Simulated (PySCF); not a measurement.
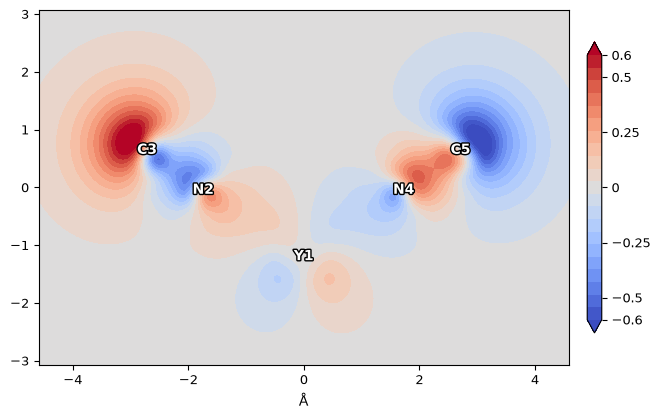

The picture shows: C2N2Y (charge +1). The HOMO on the molecular plane (values in Å⁻³ᐟ²; the overall sign is arbitrary).

Core potentials replace the inner electrons of Y.

Method: PySCF, RKS PBE0, Y def2-SVP with ECP28, N def2-SVP, C def2-SVP; non-relativistic Hamiltonian with scalar-relativistic core potentials where named; density fitting.

```yaml
atoms:
  - { symbol: Y, position_ang: [0.0000, 0.0000, -0.6817] }
  - { symbol: N, position_ang: [1.7346, 0.0000, 0.4663] }
  - { symbol: C, position_ang: [2.7123, 0.0000, 1.1582] }
  - { symbol: N, position_ang: [-1.7346, 0.0000, 0.4663] }
  - { symbol: C, position_ang: [-2.7123, 0.0000, 1.1582] }
```

Describe this orbital and give its energy.

Its weight (Hirshfeld) is mainly on C3 (about 40 %), C5 (about 40 %), N4 (about 5 %) and N2 (about 5 %); it is symmetric in the molecular plane (an in-plane orbital: σ, lone-pair or in-plane π type). Its energy is −12.90 eV.

The PySCF run behind this (5 atoms in its input) took 6.8 s on 2 threads of Arm Neoverse V2. The host was shared, so the time is rough.
